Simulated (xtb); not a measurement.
# Energy and gradient calculation of C₂H₅NSSi

C₂H₅NSSi, SMILES N#CCS[SiH3], computed with GFN2-xTB (xtb 6.7.1).

The geometry comes from this level: GFN2-xTB.

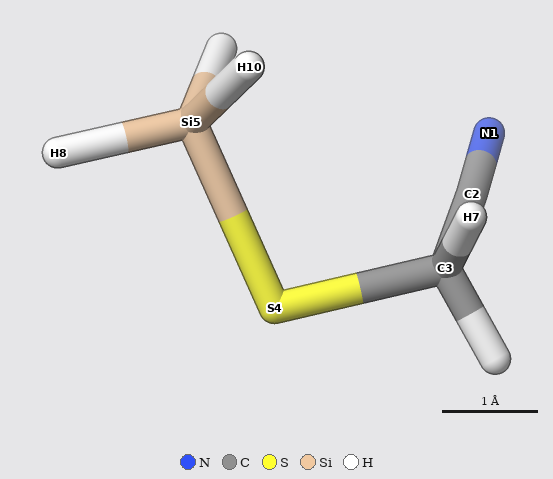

Figure 1. The input geometry (stick view, seen at a tilt; atoms are numbered from 1 in the order of the input).

## Input (coord)
```
$coord
     -2.600565503665     -1.729893089005      3.843986396408  n
     -2.014070103626     -0.001190527459      2.687322830047  c
     -1.256762359182      2.094704717364      1.152166018184  c
     -1.118509995905      1.163050840662     -2.198923113137  s
      1.847093903254     -1.623123562964     -2.118326293922  si
     -2.651701492597      3.607846219874      1.264018907501  h
      0.593997612754      2.793733308124      1.734201664569  h
      2.115888547221     -2.236774327413     -4.775489095019  h
      1.029163744732     -3.714011033556     -0.533431890459  h
      4.055484544276     -0.354342545629     -1.055544321432  h
$end
```

## File xcontrol
```
$chrg 0
$spin 0
$end
```

Run as:
```bash
xtb coord --input xcontrol --json --gfn 2 --grad > out.txt
```

## What the program printed
```
* xtb version 6.7.1
   ID    Z sym.   atoms
    1    7 n      1
    2    6 c      2, 3
    3   16 s      4
    4   14 si     5
    5    1 h      6-10

           -------------------------------------------------
          |                Calculation Setup                |
           -------------------------------------------------

          program call               : xtb coord --input xcontrol --json --gfn 2 --grad
          coordinate file            : coord
          omp threads                :                     1

           -------------------------------------------------
          |                 G F N 2 - x T B                 |
           -------------------------------------------------

      * Hamiltonian:
        H0-scaling (s, p, d)           1.850000    2.230000    2.230000
        zeta-weighting                 0.500000
      * Dispersion:
        s8                             2.700000
        a1                             0.520000
        a2                             5.000000
        s9                             5.000000
      * Repulsion:
        kExp                           1.500000    1.000000
        rExp                           1.000000
      * Coulomb:
        alpha                          2.000000
        third order                    shell-resolved
        anisotropic                    true
        a3                             3.000000
        a5                             4.000000
        cn-shift                       1.200000
        cn-exp                         4.000000
        max-rad                        5.000000

          ...................................................
          :                      SETUP                      :
          :.................................................:
          :  # basis functions                  37          :
          :  # atomic orbitals                  35          :
          :  # shells                           17          :
          :  # electrons                        28          :
          :  max. iterations                   250          :
          :  Hamiltonian                  GFN2-xTB          :
          :  restarted?                      false          :
          :  GBSA solvation                  false          :
          :  PC potential                    false          :
          :  electronic temp.          300.0000000     K    :
          :  accuracy                    1.0000000          :
          :  -> integral cutoff          0.2500000E+02      :
          :  -> integral neglect         0.1000000E-07      :
          :  -> SCF convergence          0.1000000E-05 Eh   :
          :  -> wf. convergence          0.1000000E-03 e    :
          :  Broyden damping             0.4000000          :
          :  net charge                          0          :
          :  unpaired electrons                  0          :
          ...................................................

 iter      E             dE          RMSdq      gap      omega  full diag
   1    -14.8178896 -0.148179E+02  0.854E+00    4.62       0.0  T
   2    -14.8986733 -0.807837E-01  0.355E+00    3.99       1.0  T
   3    -14.8935380  0.513534E-02  0.288E+00    3.89       1.0  T
   4    -14.9087155 -0.151775E-01  0.135E+00    3.71       1.0  T
   5    -14.9133189 -0.460334E-02  0.739E-01    3.66       1.0  T
   6    -14.9130470  0.271909E-03  0.360E-01    3.75       1.0  T
   7    -14.9133847 -0.337712E-03  0.875E-02    3.72       1.0  T
   8    -14.9133931 -0.842748E-05  0.263E-02    3.71       1.2  T
   9    -14.9133945 -0.135274E-05  0.151E-02    3.71       2.1  T
  10    -14.9133947 -0.286638E-06  0.396E-03    3.71       8.0  T
  11    -14.9133947  0.125303E-08  0.140E-03    3.71      22.6  T
  12    -14.9133948 -0.581269E-08  0.759E-04    3.71      41.7  T
  13    -14.9133948 -0.145338E-09  0.385E-04    3.71      82.2  T

   *** convergence criteria satisfied after 13 iterations ***

         #    Occupation            Energy/Eh            Energy/eV
      -------------------------------------------------------------
         1        2.0000           -0.7614712             -20.7207
       ...           ...                  ...                  ...
         8        2.0000           -0.4817916             -13.1102
         9        2.0000           -0.4735202             -12.8851
        10        2.0000           -0.4603670             -12.5272
        11        2.0000           -0.4569529             -12.4343
        12        2.0000           -0.4426312             -12.0446
        13        2.0000           -0.4220929             -11.4857
        14        2.0000           -0.3844158             -10.4605 (HOMO)
        15                         -0.2479272              -6.7464 (LUMO)
        16                         -0.2235316              -6.0826
        17                         -0.2147896              -5.8447
        18                         -0.2058685              -5.6020
        19                         -0.2035006              -5.5375
       ...                                ...                  ...
        35                          1.1393762              31.0040
      -------------------------------------------------------------
                  HL-Gap            0.1364885 Eh            3.7140 eV
             Fermi-level           -0.3161715 Eh           -8.6035 eV

 SCC (total)                   0 d,  0 h,  0 min,  0.007 sec
 SCC setup                      ...        0 min,  0.000 sec (  1.013%)
 Dispersion                     ...        0 min,  0.000 sec (  0.686%)
 classical contributions        ...        0 min,  0.000 sec (  0.109%)
 integral evaluation            ...        0 min,  0.001 sec ( 13.089%)
 iterations                     ...        0 min,  0.004 sec ( 60.902%)
 molecular gradient             ...        0 min,  0.002 sec ( 23.150%)
 printout                       ...        0 min,  0.000 sec (  0.859%)

         :::::::::::::::::::::::::::::::::::::::::::::::::::::
         ::                     SUMMARY                     ::
         :::::::::::::::::::::::::::::::::::::::::::::::::::::
         :: total energy             -14.707922340757 Eh    ::
         :: gradient norm              0.000428265197 Eh/a0 ::
         :: HOMO-LUMO gap              3.714041903423 eV    ::
         ::.................................................::
         :: SCC energy               -14.913387042527 Eh    ::
         :: -> isotropic ES            0.026288033996 Eh    ::
         :: -> anisotropic ES          0.002312988020 Eh    ::
         :: -> anisotropic XC          0.020256049612 Eh    ::
         :: -> dispersion             -0.007336035291 Eh    ::
         :: repulsion energy           0.205464701770 Eh    ::
         :: add. restraining           0.000000000000 Eh    ::
         :: total charge               0.000000000000 e     ::
         :::::::::::::::::::::::::::::::::::::::::::::::::::::

           -------------------------------------------------
          |                Property Printout                |
           -------------------------------------------------

    * Orbital Energies and Occupations

         #    Occupation            Energy/Eh            Energy/eV
      -------------------------------------------------------------
         1        2.0000           -0.7614712             -20.7207
         2        2.0000           -0.6970431             -18.9675
         3        2.0000           -0.6625633             -18.0293
         4        2.0000           -0.6416943             -17.4614
         5        2.0000           -0.5586429             -15.2014
         6        2.0000           -0.5442589             -14.8100
         7        2.0000           -0.5223232             -14.2131
         8        2.0000           -0.4817916             -13.1102
         9        2.0000           -0.4735202             -12.8851
        10        2.0000           -0.4603670             -12.5272
        11        2.0000           -0.4569529             -12.4343
        12        2.0000           -0.4426312             -12.0446
        13        2.0000           -0.4220929             -11.4857
        14        2.0000           -0.3844158             -10.4605 (HOMO)
        15                         -0.2479272              -6.7464 (LUMO)
        16                         -0.2235316              -6.0826
        17                         -0.2147896              -5.8447
        18                         -0.2058685              -5.6020
        19                         -0.2035006              -5.5375
        20                         -0.1748152              -4.7570
        21                         -0.0997262              -2.7137
        22                         -0.0801924              -2.1821
        23                         -0.0594827              -1.6186
        24                         -0.0046668              -0.1270
        25                          0.0211471               0.5754
       ...                                ...                  ...
        35                          1.1393762              31.0040
      -------------------------------------------------------------
                  HL-Gap            0.1364885 Eh            3.7140 eV
             Fermi-level           -0.3161715 Eh           -8.6035 eV

     #   Z          covCN         q      C6AA      α(0)
     1   7          0.911    -0.225    25.916     7.363
     2   6          1.952     0.114    28.276     8.587
     3   6          3.796    -0.001    20.610     6.464
     4  16          1.903    -0.321   155.014    20.955
     5  14          3.637     0.485    98.020    18.989
     6   1          0.925     0.090     1.881     2.145
     7   1          0.924     0.068     2.105     2.269
     8   1          0.922    -0.071     4.656     3.374
     9   1          0.921    -0.063     4.430     3.292
    10   1          0.919    -0.075     4.758     3.411

 Mol. C6AA /au·bohr⁶  :       2145.385689
 Mol. C8AA /au·bohr⁸  :      77506.478141
 Mol. α(0) /au        :         76.850521

Wiberg/Mayer (AO) data.
largest (>0.10) Wiberg bond orders for each atom

 ---------------------------------------------------------------------------
     #   Z sym  total        # sym  WBO       # sym  WBO       # sym  WBO
 ---------------------------------------------------------------------------
     1   7      3.012 --     2      2.836
     2   6      3.949 --     1      2.836     3      1.072
     3   6      3.986 --     2      1.072     4      0.959     7      0.950
                             6      0.942
     4  16      2.108 --     3      0.959     5      0.953
     5  14      3.655 --     4      0.953     8      0.898     9      0.895
                            10      0.893
     6   1      0.992 --     3      0.942
     7   1      0.995 --     3      0.950
     8   1      0.995 --     5      0.898
     9   1      0.996 --     5      0.895
    10   1      0.994 --     5      0.893
 ---------------------------------------------------------------------------

Topologies differ in total number of bonds
Writing topology from bond orders to xtbtopo.mol

molecular dipole:
                 x           y           z       tot (Debye)
 q only:        0.895       0.161      -0.197
   full:        1.116       0.428      -0.222       3.090
molecular quadrupole (traceless):
                xx          xy          yy          xz          yz          zz
 q only:        0.544      -3.154       2.643      -0.309       5.707      -3.188
  q+dip:        0.732      -2.496       4.156       0.641       7.801      -4.889
   full:        1.269      -4.477       3.275       0.615       9.575      -4.544

           -------------------------------------------------
          | TOTAL ENERGY              -14.707922340757 Eh   |
          | GRADIENT NORM               0.000428265197 Eh/α |
          | HOMO-LUMO GAP               3.714041903423 eV   |
           -------------------------------------------------

------------------------------------------------------------------------
------------------------------------------------------------------------
 total:
 *  cpu-time:     0 d,  0 h,  0 min,  0.015 sec
 * ratio c/w:     1.000 speedup
 SCF:
 *  cpu-time:     0 d,  0 h,  0 min,  0.007 sec
 * ratio c/w:     1.000 speedup
```

## Standard error
```
normal termination of xtb
```

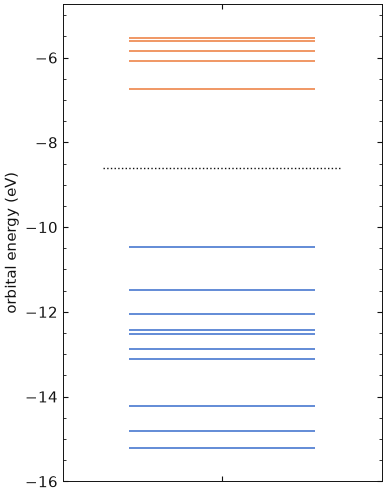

Figure 2. Orbital energies near the frontier; the dotted line parts filled from empty levels, and levels within 0.02 eV of each other stand side by side. Highest filled −10.46 eV, lowest empty −6.75 eV, 3.71 eV apart.

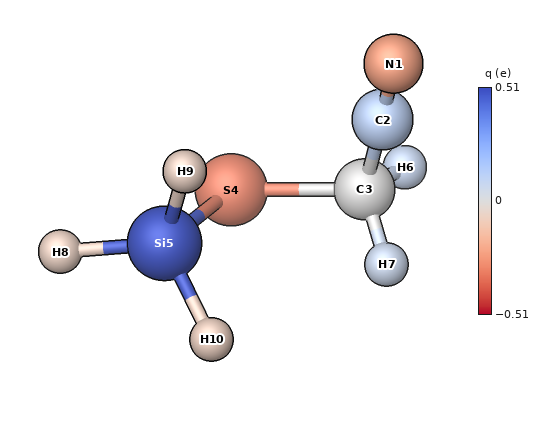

Figure 3. Mulliken charges, as the colour of each atom (ball-and-stick view, seen at a tilt; atoms are numbered from 1 in the order of the input). By element: N −0.22, C 0.00 to +0.11, S −0.32, Si +0.48 and H −0.07 to +0.09 e.

## Summary

```json
{"quantity": "outcome", "value": "converged"}
{"quantity": "electrons treated", "value": "28"}
{"quantity": "total energy", "value": "−14.707922 hartree"}
{"quantity": "dispersion energy", "value": "−0.007336 hartree"}
{"quantity": "basis functions", "value": "37"}
{"quantity": "largest force", "value": "0.016 eV/Å"}
{"quantity": "HOMO", "value": "−10.46 eV"}
{"quantity": "LUMO", "value": "−6.75 eV"}
{"quantity": "dipole moment", "value": "3.09 D"}
{"quantity": "hardware", "value": "1 thread of Arm Neoverse V1, 24 GiB of memory available, shared host"}
{"quantity": "peak memory", "value": "0.078 GiB"}
```
